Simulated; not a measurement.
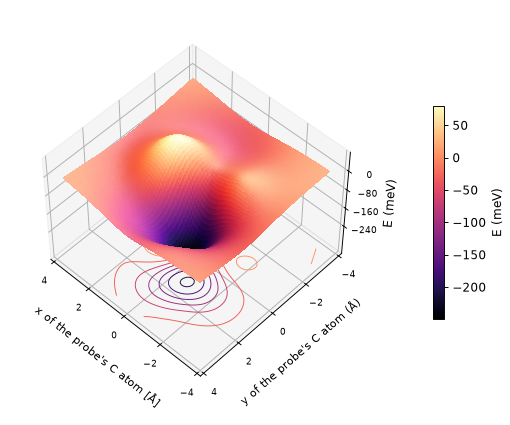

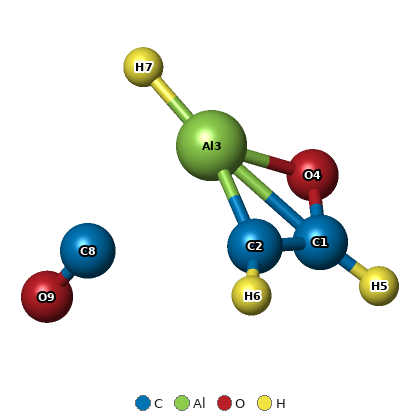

Energy landscape of C₂H₃AlO (SMILES C1=[CH][AlH][O]1) with the probe CO. The probe is moved over a plane parallel to the molecule's main plane, 3.10 Å above it. Coordinates scanned: (1) x of the probe's C atom; (2) y of the probe's C atom. Nothing is relaxed (molecule and probe rigid, the probe upright with C nearest the plane). Grid: 11 × 11 points. Points are written as (first, second). All energies are given in meV relative to molecule and probe far apart, each relaxed in its own basis (no counterpoise correction). The calculation used RKS PBE-D4/def2-SVPD.

The picture shows a relief with its contours projected below. Between grid points the surface is interpolated. The second picture is the structure at the lowest point.

Question: Describe this landscape.

Answer: The lowest grid point is at (−0.73 Å, 1.46 Å), −239 meV from molecule and probe far apart, each relaxed in its own basis (no counterpoise correction). The bottom of the well lies between grid points, at about (−0.63 Å, 1.19 Å), about 10 meV lower on the interpolated surface. A higher local minimum lies near (0.73 Å, −2.92 Å) (194 meV above the lowest at that grid point). The highest grid point, (1.46 Å, 0.00 Å), lies 310 meV above the lowest. On the interpolated surface the easiest way out of the lowest well to the well at about (0.57 Å, −2.52 Å) passes a barrier of about 220 meV, counted from the interpolated bottom of the well. Fitted over the points near the minimum, the curvatures are about 0.21 and 0.29 eV/Å² along the soft and the stiff direction.

Grid values (meV):

| y of the probe's C atom ↓, x of the probe's C atom → | −3.65 | −2.92 | −2.19 | −1.46 | −0.73 | 0.00 | 0.73 | 1.46 | 2.19 | 2.92 | 3.65 |
| --- | --- | --- | --- | --- | --- | --- | --- | --- | --- | --- | --- |
| 3.65 | −9 | −15 | −20 | −26 | −37 | −47 | −43 | −31 | −19 | −11 | −5 |
| 2.92 | −15 | −24 | −31 | −45 | −73 | −89 | −74 | −48 | −29 | −18 | −10 |
| 2.19 | −22 | −37 | −59 | −101 | −154 | −156 | −101 | −53 | −34 | −24 | −16 |
| 1.46 | −26 | −50 | −93 | −170 | −239 | −202 | −85 | −22 | −22 | −28 | −23 |
| 0.73 | −25 | −49 | −91 | −163 | −224 | −162 | −14 | 38 | 2 | −26 | −28 |
| 0.00 | −18 | −31 | −45 | −73 | −110 | −65 | 51 | 71 | 13 | −25 | −31 |
| −0.73 | −10 | −13 | −7 | −4 | −26 | −15 | 40 | 39 | −5 | −29 | −29 |
| −1.46 | −4 | −6 | −1 | −1 | −20 | −28 | −14 | −16 | −29 | −31 | −24 |
| −2.19 | −1 | −4 | −7 | −15 | −32 | −43 | −43 | −41 | −37 | −27 | −18 |
| −2.92 | 0 | −3 | −8 | −18 | −31 | −41 | −44 | −40 | −30 | −20 | −12 |
| −3.65 | 1 | −1 | −5 | −12 | −21 | −29 | −31 | −27 | −20 | −12 | −6 |

The input of one point:

```yaml
crystal:
  periodic: [false, false, false]
  atoms:
    - { symbol: C, position_ang: [0.317075, -0.852471, -8.0e-06] }
    - { symbol: C, position_ang: [1.178845, 0.214732, 6.0e-06] }
    - { symbol: Al, position_ang: [-0.464382, 1.19018, -4.0e-06] }
    - { symbol: O, position_ang: [-1.031538, -0.552442, 6.0e-06] }
    - { symbol: H, position_ang: [0.558023, -1.933759, -2.6e-05] }
    - { symbol: H, position_ang: [2.270667, 0.1458, -7.0e-05] }
    - { symbol: H, position_ang: [-1.334122, 2.518554, 4.6e-05] }
    - { symbol: C, position_ang: [-0.73, 1.46, 3.1] }
    - { symbol: O, position_ang: [-0.73, 1.46, 4.241925] }
basis:
  gaussian: { orbitals: def2-SVPD }
hamiltonian:
  xc: pbe
  dispersion: d4
output:
  forces: true
```

Time for the 121 points that were run: 14 min on 1 thread of Arm Neoverse V1 (shared host).
